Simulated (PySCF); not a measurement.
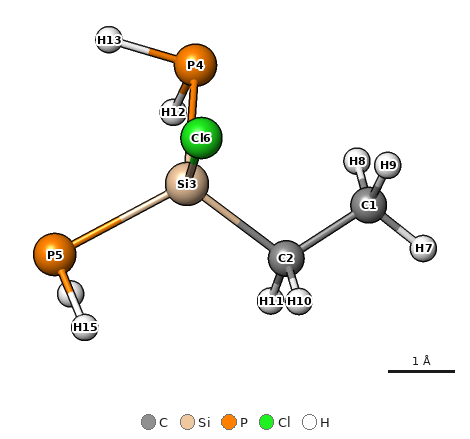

The structure as given in the input (ball-and-stick view, seen at a tilt; atoms are numbered from 1 in the order of the input). Bond lengths as drawn: Cl–Si 2.04 Å, C–C 1.52 Å, C–H 1.09 Å, C–Si 1.93 Å, H–P 1.38 to 1.39 Å and P–Si 2.27 to 2.28 Å.

Spin–spin coupling calculation, with input and output: C2H9ClP2Si

The run: spin–spin coupling calculation of C2H9ClP2Si. Method and program: OLYP/6-31G* indirect spin-spin coupling, non-relativistic, gas phase (PySCF 2.14.0).

Some settings of this run were made unusual or wrong on purpose. The geometry comes from this level: GFN2-xTB. Figures and captions count atoms from 1; the log counts them from 0 in places.

**Input file**
```
{"job": {"kind": "j", "xc": "OLYP", "basis": "6-31G*", "grid": 0, "scf": {"max_cycle": 88}}, "charge": 0, "multiplicity": 1}
C     -1.958931    -0.596503    -0.437571
C     -0.894286     0.478262    -0.617904
Si     0.518479     0.314884     0.679569
P      0.882147    -1.898332     1.011026
P      2.392214     1.503371     0.170092
Cl    -0.163863     1.066155     2.451671
H     -2.728765    -0.507121    -1.201591
H     -1.516304    -1.589698    -0.510780
H     -2.429228    -0.506974     0.538345
H     -1.352988     1.463846    -0.528371
H     -0.479380     0.411117    -1.624945
H      1.467963    -2.088213    -0.231499
H      2.111246    -1.714441     1.621563
H      2.453317     1.033932    -1.132052
H      1.693965     2.637706    -0.209466
```

The first line tells a small driver script what to run in PySCF; the rest is the geometry in Å.

Machine: 1 CPU thread, shared host.

Command:
```bash
OMP_NUM_THREADS=1 python <driver script> task.json out
```

**Log**
```
final grid: 14248 points
cycle   1  E = -1514.0036057139  dE =  2.621e-01  |g| = 5.283e-01  |ddm| = 3.578e+00
cycle   2  E = -1513.9060321170  dE =  9.757e-02  |g| = 7.867e-01  |ddm| = 1.736e+00
cycle   3  E = -1514.0860265712  dE = -1.800e-01  |g| = 7.750e-02  |ddm| = 1.072e+00
cycle   4  E = -1514.0880011947  dE = -1.975e-03  |g| = 1.960e-02  |ddm| = 1.575e-01
cycle   5  E = -1514.0881128483  dE = -1.117e-04  |g| = 8.312e-03  |ddm| = 4.180e-02
cycle   6  E = -1514.0881344481  dE = -2.160e-05  |g| = 2.151e-03  |ddm| = 1.498e-02
cycle   7  E = -1514.0881357870  dE = -1.339e-06  |g| = 5.714e-04  |ddm| = 3.788e-03
cycle   8  E = -1514.0881358971  dE = -1.101e-07  |g| = 1.746e-04  |ddm| = 1.233e-03
cycle   9  E = -1514.0881359075  dE = -1.048e-08  |g| = 3.692e-05  |ddm| = 3.462e-04
cycle  10  E = -1514.0881359080  dE = -4.461e-10  |g| = 6.916e-06  |ddm| = 6.733e-05
converged SCF energy = -1514.0881359080

Indirect spin-spin couplings (Hz)
  i      j    bonds     total        FC       PSO       DSO        SD
  0 C    1 C    1     37.022    36.964    -0.143     0.201         -
  0 C    2 Si   2      1.705     1.513     0.147    -0.033     0.077
  0 C    3 P    3     13.242    13.221    -0.019     0.044    -0.004
  0 C    4 P    3     -1.066    -1.011    -0.165    -0.080     0.190
  0 C    6 H    1    137.561   135.917     0.932     0.712         -
  0 C    7 H    1    137.174   135.475     0.898     0.801         -
  0 C    8 H    1    139.505   137.866     0.859     0.780         -
  0 C    9 H    2     -3.836    -3.968     0.238    -0.107         -
  0 C   10 H    2     -3.686    -3.792     0.217    -0.111         -
  0 C   12 H    4      2.110     2.346     0.084    -0.320         -
  1 C    2 Si   1    -47.107   -48.009     2.003    -0.143    -0.957
  1 C    3 P    2      7.049     7.342    -0.217     0.005    -0.081
  1 C    4 P    2     -5.789    -4.685    -1.141    -0.010     0.047
  1 C    6 H    2     -2.763    -2.884     0.257    -0.135         -
  1 C    7 H    2     -2.802    -2.956     0.204    -0.049         -
  1 C    8 H    2     -3.195    -3.338     0.203    -0.060         -
  1 C    9 H    1    139.339   137.352     0.994     0.993         -
  1 C   10 H    1    136.479   134.428     1.066     0.985         -
  1 C   11 H    3     -0.429    -0.489    -0.031     0.092         -
  1 C   12 H    3      2.789     3.066     0.053    -0.330         -
  1 C   13 H    3      0.742     0.641    -0.071     0.173         -
  1 C   14 H    3      1.735     1.617    -0.077     0.195         -
  2 Si   3 P    1     22.373    19.201     9.638    -0.130    -6.336
  2 Si   4 P    1     42.935    39.805     9.802    -0.126    -6.545
  2 Si   6 H    3    -20.130   -20.103    -0.174     0.196    -0.050
  2 Si   7 H    3     -3.846    -3.880     0.134    -0.141     0.040
  2 Si   8 H    3     -2.492    -2.538     0.127    -0.126     0.045
  2 Si   9 H    2      6.346     6.341     0.251    -0.074    -0.171
  2 Si  10 H    2      0.134     0.171     0.218    -0.072    -0.183
  2 Si  11 H    2      4.882     4.881     0.208    -0.123    -0.084
  2 Si  12 H    2      6.938     6.772     0.331    -0.118    -0.048
  2 Si  13 H    2      4.568     4.572     0.199    -0.119    -0.085
  2 Si  14 H    2      7.544     7.430     0.281    -0.112    -0.054
  3 P    4 P    2    -17.231   -13.748    -3.522    -0.042     0.081
  3 P    6 H    4      2.327     2.397     0.330    -0.306    -0.094
  3 P    7 H    4     -1.367    -2.033     0.313     0.584    -0.231
  3 P    8 H    4      0.787     0.593     0.146     0.097    -0.050
  3 P    9 H    3      2.117     2.286     0.222    -0.487     0.096
  3 P   10 H    3     -0.509    -0.519     0.238    -0.103    -0.126
  3 P   11 H    1    169.751   163.760     4.265     0.596     1.129
  3 P   12 H    1    177.116   171.617     3.835     0.589     1.075
  3 P   13 H    3     -0.552    -0.117    -0.203    -0.024    -0.208
  3 P   14 H    3     -1.987    -1.327    -0.203    -0.501     0.044
  4 P    6 H    4     -0.181     0.031     0.108    -0.333     0.013
  4 P    7 H    4     -0.315    -0.024    -0.019    -0.271    -0.001
  4 P    8 H    4     -0.183     0.047     0.032    -0.358     0.096
  4 P    9 H    3     -0.654    -0.085    -0.258    -0.080    -0.231
  4 P   10 H    3     -1.207    -0.562    -0.307     0.075    -0.414
  4 P   11 H    3     -0.524    -0.611     0.070     0.120    -0.103
  4 P   12 H    3      6.671     6.472     0.062     0.245    -0.108
  4 P   13 H    1    172.803   167.211     3.956     0.554     1.083
  4 P   14 H    1    170.194   164.864     3.694     0.559     1.077
  6 H    7 H    2    -15.831   -15.003     1.472    -2.300         -
  6 H    8 H    2    -15.766   -14.892     1.502    -2.376         -
  6 H    9 H    3      3.319     3.423     0.197    -0.302         -
  6 H   10 H    3      4.460     4.531     0.121    -0.192         -
  6 H   11 H    5     -0.160     0.033     0.358    -0.552         -
  6 H   12 H    5     -0.727     0.118     0.535    -1.380         -
  7 H    8 H    2    -16.051   -15.410     1.391    -2.032         -
  7 H    9 H    3     13.232    14.077     1.653    -2.497         -
  7 H   10 H    3      2.768     2.741     0.204    -0.177         -
  7 H   11 H    5      0.858     0.199    -0.591     1.249         -
  7 H   12 H    5     -0.919     0.248     0.201    -1.368         -
  7 H   14 H    5     -0.429    -0.026     0.331    -0.734         -
  8 H    9 H    3      3.623     3.555     0.140    -0.071         -
  8 H   10 H    3     13.671    14.548     1.662    -2.540         -
  8 H   11 H    5     -0.255     0.209     0.304    -0.768         -
  8 H   12 H    5     -0.955    -0.094     0.278    -1.139         -
  8 H   13 H    5     -0.397     0.011     0.382    -0.790         -
  8 H   14 H    5     -0.289    -0.007     0.275    -0.557         -
  9 H   10 H    2    -17.187   -16.910     1.364    -1.641         -
  9 H   11 H    4     -0.376     0.139     0.552    -1.066         -
  9 H   12 H    4     -0.763     0.205     0.510    -1.478         -
  9 H   13 H    4      0.153     0.167     0.087    -0.102         -
  9 H   14 H    4      0.770    -0.018    -0.452     1.240         -
 10 H   11 H    4      0.791     0.248    -0.332     0.875         -
 10 H   12 H    4     -0.957    -0.176     0.296    -1.076         -
 10 H   13 H    4      1.476     0.456    -0.665     1.686         -
 10 H   14 H    4      0.400    -0.041    -0.276     0.716         -
 11 H   12 H    2    -16.563   -16.318     0.223    -0.468         -
 11 H   13 H    4      1.637     0.707    -0.392     1.322         -
 11 H   14 H    4     -0.465     0.221     0.197    -0.883         -
 12 H   14 H    4     -0.281     0.616     0.257    -1.154         -
 13 H   14 H    2    -16.183   -15.853     0.224    -0.554         -
```

**What the run reported**

```csv
quantity,value
outcome,converged
total energy,−1514.088136 hartree
HOMO,−6.04 eV
LUMO,−0.52 eV
dipole moment,2.68 D
wall time,18 s
peak memory,0.48 GiB
```

Some settings of this run were drawn to be unusual or wrong; see grid = 0. It converged; results that depend on the unusual settings are not reference values.

Hardware: one thread of Arm Neoverse V2. The machine was shared with other jobs.
